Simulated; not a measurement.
# Structure: 1T-SnO₂ 3 layers

1T-SnO₂ 3 layers; a = 3.214 Å in the plane. The picture shows the structure after relaxing cell and atoms with PBE with D4 dispersion.

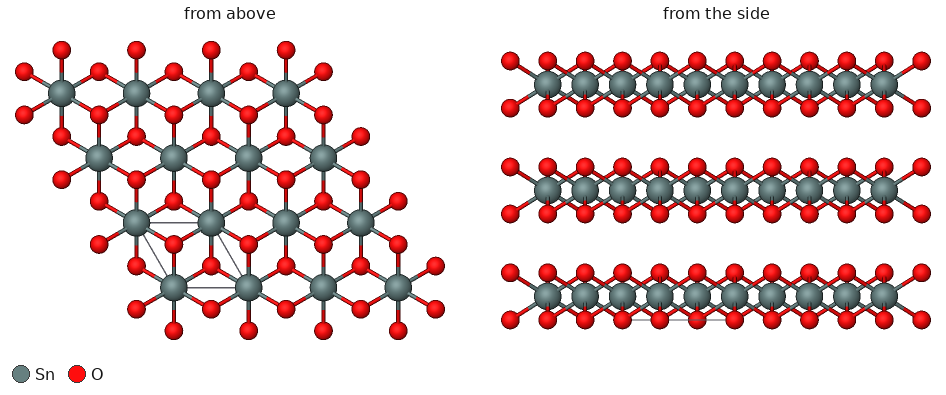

Three layers lie on one another. The gap between them, from the highest nuclei of one to the lowest of the next, measures 2.53 Å, and no bonds cross it. The closest atoms on its two sides are 3.14 Å apart. Around each Sn lie six O, at the corners of a distorted octahedron, 2.11 Å away. Seen from above, the upper and lower neighbours of Sn show at different places, turned by about 60°, which tells the octahedron from a prism.

Run time: 28 s on 4 threads of AMD EPYC 9R14 (Zen 4), shared host (cell relaxation, PBE-D4, SnO2, 9 atoms, k-mesh 12×12×1, cutoff 420 eV).
